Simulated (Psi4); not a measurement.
# ZnNH3 (SMILES [NH2][ZnH]): levels of theory compared

Aim: a comparison of 3 runs (TPSSh/6-31G*, BP86/pcseg-2, MP2/pcseg-2) of ZnNH3. 

Program for the calculation: Psi4 1.11.

### Step 1. The molecule

ZnNH3: 5 atoms, total charge 0, spin state singlet. SMILES: `[NH2][ZnH]`. The shape is that of a PBE0-D4/def2-TZVP optimisation.

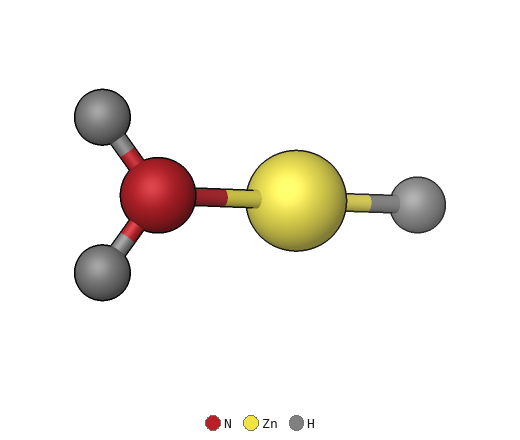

The structure, seen from a chosen angle (nitrogen red, zinc yellow, hydrogen grey).

### Step 2. A single-point energy at TPSSh/6-31G(d) (spherical functions) (run 1)

Contents of h3nzn.xyz:

```xyz
5
H3NZn
N     -0.144000    -0.833800    -0.065600
Zn     0.344900     0.915600    -0.097400
H     -1.046100    -1.111100    -0.422600
H      0.073200    -1.402700     0.739000
H      0.822000     2.358500    -0.194900
```

Contents of h3nzn.py:

```python
import psi4

psi4.set_memory(1600000000)
psi4.set_num_threads(1)
psi4.core.set_output_file('run.log', False)

with open('h3nzn.xyz') as f:
    atoms = ''.join(f.readlines()[2:])
mol = psi4.geometry('0 1\n' + atoms + 'symmetry c1')

psi4.set_options({
    'basis': '6-31G*',
    'reference': 'rks',
    'puream': True,
    'e_convergence': 1e-09,
    'd_convergence': 1e-08,
    'scf_type': 'pk',
    'dft_radial_points': 99,
    'dft_spherical_points': 590,
})

result, w = psi4.energy("tpssh", return_wfn=True)
psi4.oeprop(w, "MULLIKEN_CHARGES", "WIBERG_LOWDIN_INDICES", "LOWDIN_CHARGES")
print('E =', round(result, 9))
```

On the command line:

```
$ python h3nzn.py
```

run.log:

```text
[...]
  Running in c1 symmetry.
[...]
  Nuclear repulsion =   93.442171476906012
[...]
  Multiplicity = 1
[...]
  Nalpha       = 20
  Nbeta        = 20
[...]
    Number of basis functions: 54
[...]
   @RKS iter   1: -1833.39770142031625   -8.53181e-01   5.44622e-02 DIIS/ADIIS
[...]
   @RKS iter  12: -1835.58901214430011   -1.25056e-11   9.83492e-09 DIIS
[...]
    Orbital Energies [Eh]
    ---------------------
    Doubly Occupied:
       1A   -346.999914     2A    -42.046015     3A    -37.002030
       4A    -37.001850     5A    -37.001032     6A    -14.219262
       7A     -4.744115     8A     -3.132420     9A     -3.130732
      10A     -3.129727    11A     -0.784185    12A     -0.447596
      13A     -0.446675    14A     -0.404685    15A     -0.400399
      16A     -0.400375    17A     -0.389867    18A     -0.321817
      19A     -0.291672    20A     -0.207174
[...]
  @RKS Final Energy: -1835.58901214430011
   => Energetics <=
    Nuclear Repulsion Energy =             93.4421714769060117
    One-Electron Energy =               -2744.5684776036696348
    Two-Electron Energy =                 887.0020224515150176
    DFT Exchange-Correlation Energy =     -71.4647284690515932
    Empirical Dispersion Energy =           0.0000000000000000
    VV10 Nonlocal Energy =                  0.0000000000000000
    Total Energy =                      -1835.5890121443001135
[...]
 Multipole Moments:
 ------------------------------------------------------------------------------------
     Multipole            Electronic (a.u.)      Nuclear  (a.u.)        Total (a.u.)
 ------------------------------------------------------------------------------------
 L = 1.  Multiply by 2.5417464519 to convert [e a0] to [Debye]
 Dipole X            :          0.8791229           -1.1997346           -0.3206117
 Dipole Y            :          2.7936901           -3.0214175           -0.2277274
 Dipole Z            :         -0.1454973            0.3973563            0.2518590
 Magnitude           :                                                    0.4669953
[...]
  Mulliken Charges: (a.u.)
   Center  Symbol    Alpha    Beta     Spin     Total
       1     N     4.00650  4.00650  0.00000 -1.01300
       2    ZN    14.76537 14.76537  0.00000  0.46927
       3     H     0.33740  0.33740  0.00000  0.32520
       4     H     0.33741  0.33741  0.00000  0.32518
       5     H     0.55332  0.55332  0.00000 -0.10665
   Total alpha = 20.00000, Total beta = 20.00000, Total charge = -0.00000
  Lowdin Charges: (a.u.)
   Center  Symbol    Alpha    Beta     Spin     Total
       1     N     3.85061  3.85061  0.00000 -0.70122
[...]
```

On the terminal:

```text
E = -1835.589012144
```

Run time: 13 s. Hardware: 1 thread of Intel Xeon 6975P-C (Granite Rapids), shared host; peak memory 1.1 GiB.

### Step 3. Energy and forces at BP86/pcseg-2 (run 2)

Contents of job.dat:

```
memory 1.6 GB

molecule molecule1 {
  0 1
  N     -0.144000    -0.833800    -0.065600
  Zn     0.344900     0.915600    -0.097400
  H     -1.046100    -1.111100    -0.422600
  H      0.073200    -1.402700     0.739000
  H      0.822000     2.358500    -0.194900
  symmetry c1
}

set {
  basis pcseg-2
  puream true
  e_convergence 1e-09
  d_convergence 1e-08
  scf_type pk
  dft_radial_points 99
  dft_spherical_points 590
}

energy_value, wavefunction = gradient('bp86', return_wfn=True)
oeprop(wavefunction, 'WIBERG_LOWDIN_INDICES', 'MULLIKEN_CHARGES', 'MAYER_INDICES')
```

On the command line:

```
$ psi4 -i job.dat -o job.out -n 1
```

job.out, shortened:

```text
[...]
  Running in c1 symmetry.
[...]
  Nuclear repulsion =   93.442171476906012
[...]
  Multiplicity = 1
[...]
  Nalpha       = 20
  Nbeta        = 20
[...]
    Number of basis functions: 128
[...]
   @RKS iter   1: -1833.64488363207170   -1.83989e-01   2.71519e-02 DIIS/ADIIS
[...]
   @RKS iter  13: -1836.28397251612546   -1.31877e-11   5.18470e-09 DIIS
[...]
  @RKS Final Energy: -1836.28397251612546
   => Energetics <=
    Nuclear Repulsion Energy =             93.4421714769060117
    One-Electron Energy =               -2744.7822816222114852
    Two-Electron Energy =                 894.4689655727183890
    DFT Exchange-Correlation Energy =     -79.4128279435383604
    Empirical Dispersion Energy =           0.0000000000000000
    VV10 Nonlocal Energy =                  0.0000000000000000
    Total Energy =                      -1836.2839725161254592
[...]
 Multipole Moments:
 ------------------------------------------------------------------------------------
     Multipole            Electronic (a.u.)      Nuclear  (a.u.)        Total (a.u.)
 ------------------------------------------------------------------------------------
 L = 1.  Multiply by 2.5417464519 to convert [e a0] to [Debye]
 Dipole X            :          0.9462641           -1.1997346           -0.2534705
 Dipole Y            :          2.9314369           -3.0214175           -0.0899807
 Dipole Z            :         -0.1756196            0.3973563            0.2217368
 Magnitude           :                                                    0.3485843
[...]
  -Total Gradient:
     Atom            X                  Y                   Z
    ------   -----------------  -----------------  -----------------
       1       -0.004633343141    -0.003049115135     0.003656914031
       2       -0.000653503143    -0.003932956576    -0.000350825197
       3        0.006641426817     0.001723226086     0.002559026599
       4       -0.001601175969     0.003858110872    -0.005976835804
       5        0.000247172408     0.001402184682     0.000111528733
[...]
  Mulliken Charges: (a.u.)
   Center  Symbol    Alpha    Beta     Spin     Total
       1     N     3.82763  3.82763  0.00000 -0.65526
       2    ZN    14.69921 14.69921  0.00000  0.60159
       3     H     0.43044  0.43044  0.00000  0.13912
       4     H     0.43044  0.43044  0.00000  0.13912
[...]
```

Wall time 34 s (1 thread of Intel Xeon 6975P-C (Granite Rapids), shared host); peak memory 0.91 GiB.

### Step 4. The energy at MP2/pcseg-2 (run 3)

Contents of h3nzn.py:

```python
import psi4

psi4.set_memory(1600000000)
psi4.set_num_threads(1)
psi4.core.set_output_file('run.log', False)

molecule = psi4.geometry("""
0 1
N     -0.144000    -0.833800    -0.065600
Zn     0.344900     0.915600    -0.097400
H     -1.046100    -1.111100    -0.422600
H      0.073200    -1.402700     0.739000
H      0.822000     2.358500    -0.194900
symmetry c1
""")

psi4.set_options({
    'basis': 'pcseg-2',
    'reference': 'rhf',
    'puream': True,
    'e_convergence': 1e-09,
    'd_convergence': 1e-08,
    'scf_type': 'pk',
    'num_frozen_docc': 6,
    'mp2_type': 'conv',
})

e = psi4.energy('mp2')
print('E =', round(e, 9))
```

On the command line:

```
$ python h3nzn.py
```

run.log:

```text
[...]
  Running in c1 symmetry.
[...]
  Nuclear repulsion =   93.442171476906012
[...]
  Multiplicity = 1
[...]
  Nalpha       = 20
  Nbeta        = 20
[...]
    Number of basis functions: 128
[...]
   @RHF iter   1: -1832.14420050110834   -2.30464e+00   2.36831e-02 ADIIS/DIIS
[...]
   @RHF iter  13: -1834.01674487065929   -3.86535e-12   3.66798e-09 DIIS
[...]
    Orbital Energies [Eh]
    ---------------------
    Doubly Occupied:
       1A   -353.209807     2A    -44.304917     3A    -38.871394
       4A    -38.870902     5A    -38.866815     6A    -15.498537
       7A     -5.646602     8A     -3.853559     9A     -3.852516
      10A     -3.850617    11A     -1.079497    12A     -0.802265
      13A     -0.802121    14A     -0.799531    15A     -0.799079
      16A     -0.794878    17A     -0.603825    18A     -0.503661
      19A     -0.428657    20A     -0.369478
[...]
  @RHF Final Energy: -1834.01674487065929
   => Energetics <=
    Nuclear Repulsion Energy =             93.4421714769060117
    One-Electron Energy =               -2747.3005165750951164
    Two-Electron Energy =                 819.8416002275300798
    Total Energy =                      -1834.0167448706590676
[...]
 Multipole Moments:
 ------------------------------------------------------------------------------------
     Multipole            Electronic (a.u.)      Nuclear  (a.u.)        Total (a.u.)
 ------------------------------------------------------------------------------------
 L = 1.  Multiply by 2.5417464519 to convert [e a0] to [Debye]
 Dipole X            :          0.9214853           -1.1997346           -0.2782493
 Dipole Y            :          3.0004171           -3.0214175           -0.0210005
 Dipole Z            :         -0.1343897            0.3973563            0.2629666
 Magnitude           :                                                    0.3834255
[...]
	SCS-MP2 Total Energy (a.u.)        : -1834.88676252287723
	SOS-MP2 Total Energy (a.u.)        : -1834.78854088683511
	SCSN-MP2 Total Energy (a.u.)       : -1834.53535510896245
[...]
	SOS-PI-MP2 Total Energy (a.u.)     : -1834.91717355619767
[...]
	MP2 Total Energy (a.u.)            : -1834.95457312559938
[...]
```

Standard output:

```text
E = -1834.954573126
```

Run time: 13 s. Hardware: 1 thread of Intel Xeon 6975P-C (Granite Rapids), shared host; peak memory 1 GiB.

### Step 5. All runs side by side

```tsv
run	level	task	frozen core orbitals	energy (Eh)	dipole moment (D)	HOMO energy (eV)	LUMO energy (eV)	wall time
1	TPSSh/6-31G* (spherical functions)	energy	0	-1835.589012	1.19	-5.64	-0.31	13 s
2	BP86/pcseg-2	gradient	0	-1836.283973	0.89	-5.51	-0.67	34 s
3	MP2/pcseg-2	energy	6	-1834.954573	–	-10.05	2.55	13 s
```

### Step 6. Outcome

| quantity | value |
| --- | --- |
| run 3: total energy | -1834.95457 Eh |
| run 3: HOMO energy (Hartree–Fock orbitals) | -10.05 eV |
| run 3: LUMO energy (Hartree–Fock orbitals) | 2.55 eV |
| run 3: HOMO–LUMO gap (Hartree–Fock orbitals) | 12.60 eV |
| run 3: correlation energy (6 core orbitals frozen) | -937.8 mEh |

**Reading.** Totals of different functionals can't be ranked against each other. All runs together took 59 s, the longest 34 s.
